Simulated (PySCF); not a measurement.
## Frequency calculation, with input and output: SiNH₅O

SiNH₅O, computed with RKS PBE0-D4/def2-TZVP, density fitting (PySCF 2.14.0).

The geometry comes from this level: PBE0-D4/def2-TZVP.

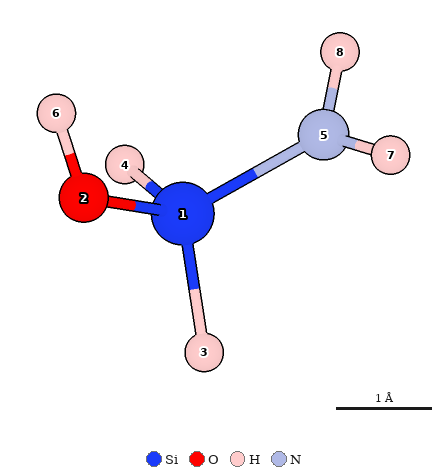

*The structure (ball-and-stick view, seen at a tilt; atoms are numbered from 1 in the order of the input).*

**Input**
```python
import json, numpy as np
from pyscf import gto, scf, dft, mp, cc
EV, BOHR = 27.211386245988, 0.529177210903
mol = gto.M(atom="""
Si -0.420366 -0.234783 -0.412460
O 0.870311 0.436617 0.364497
H 0.137212 -1.510138 -0.913645
H -1.554018 -0.434553 0.529283
N -1.081801 0.673915 -1.694646
H 0.739498 1.293266 0.773406
H -0.594479 0.870780 -2.551694
H -1.917901 1.221346 -1.591524
""", basis="def2-tzvp", charge=0, spin=0, max_memory=8670, verbose=0)
def mean_field(mol, dm=None):
    mf = dft.RKS(mol, xc="pbe0").density_fit()
    mf.conv_tol = 1e-9; mf.grids.level = 4
    mf.kernel(dm0=dm)
    if not mf.converged: mf = mf.newton().run(mf.mo_coeff, mf.mo_occ)
    assert mf.converged
    return mf
def d4(mol):
    from pyscf.dispersion.dftd4 import DFTD4Dispersion
    real = gto.M(atom=[(mol.atom_pure_symbol(i), mol.atom_coord(i)) for i in range(8)], unit='B', charge=mol.charge, spin=None, basis='def2-svp', verbose=0)
    r = DFTD4Dispersion(real, xc="pbe0", atm=True).get_dispersion(grad=True); return r["energy"], r["gradient"]
def energy_and_gradient(mol, dm=None):
    mf = mean_field(mol, dm); e, g = d4(mol)
    return mf, (mf.e_tot + e) * EV, (mf.nuc_grad_method().kernel()[:8] + g) * EV / BOHR
out = {}
from pyscf.hessian import thermo
mf = mean_field(mol); n = mol.natm; h = mf.Hessian().kernel(); x0 = mol.atom_coords()
for i in range(n):
    for a in range(3):
        g = []
        for s in (1, -1):
            x = x0.copy(); x[i, a] += s * 0.005; g.append(d4(mol.set_geom_(x, unit='B', inplace=False))[1])
        h[i, :, a, :] += (g[0] - g[1]) / 0.01
for i in range(n): h[i, i] -= h[i].sum(0)  # translational sum rule: the analytic Hessian lacks the grid's response
w = thermo.harmonic_analysis(mol, h, imaginary_freq=False)['freq_wavenumber']; r = w[w > 0] * 1.239842e-4; T = [298.15, 498.15, 698.15, 898.15]
print("Vibrations: " + " ".join(f"{a:.2f}" for a in w) + f" cm⁻¹, zero-point energy {r.sum() / 2:.6f} eV")
A = [r.sum() / 2 + 8.617333e-5 * t * np.log(1 - np.exp(-r / 8.617333e-5 / t)).sum() for t in T]
out.update(energy=(mf.e_tot + d4(mol)[0]) * EV, converged=True, hessian=(h.transpose(0, 2, 1, 3).reshape(3 * n, -1) * EV / BOHR**2).round(5).tolist(), temperatures=T, free_energy=A)
out['s2'] = mf.spin_square()[0]; out['nelec'] = mol.nelec
print(f"Total energy {out['energy']:.6f} eV, <S^2> {out['s2']:.4f}")
json.dump(out, open("out.json", "w"), default=float)
```

Machine: 4 threads of Intel Xeon @ 2.50GHz, 180 GiB of memory available, shared host.

Run as:
```bash
OMP_NUM_THREADS=4 python run.py
```

**Log**
```
Vibrations: 108.75 261.63 292.26 355.47 553.61 746.93 821.09 870.73 890.47 921.62 946.32 956.77 1579.99 2211.92 2255.89 3628.31 3727.36 3920.03 cm⁻¹, zero-point energy 1.552849 eV
Total energy -11492.789160 eV, <S^2> 0.0000
```

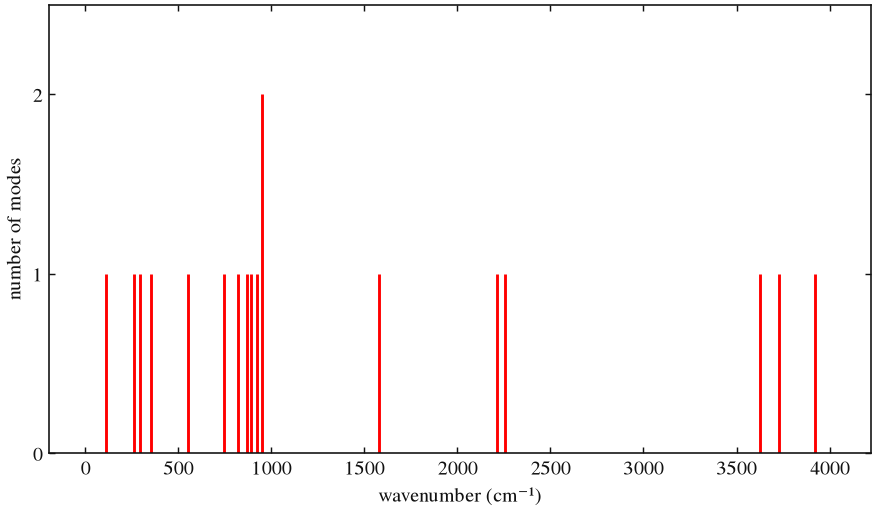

*Harmonic vibrational wavenumbers from the force constants; neighbouring modes closer than 17 cm⁻¹ are counted in one stick.*

18 modes from 109 to 3920 cm⁻¹, none imaginary.

**Results in brief**

```json
{"quantity": "outcome", "value": "converged"}
{"quantity": "total energy", "value": "−11492.7892 eV"}
{"quantity": "wall time", "value": "3.7 min (CPU time 11 min)"}
{"quantity": "peak memory", "value": "1.7 GiB"}
```
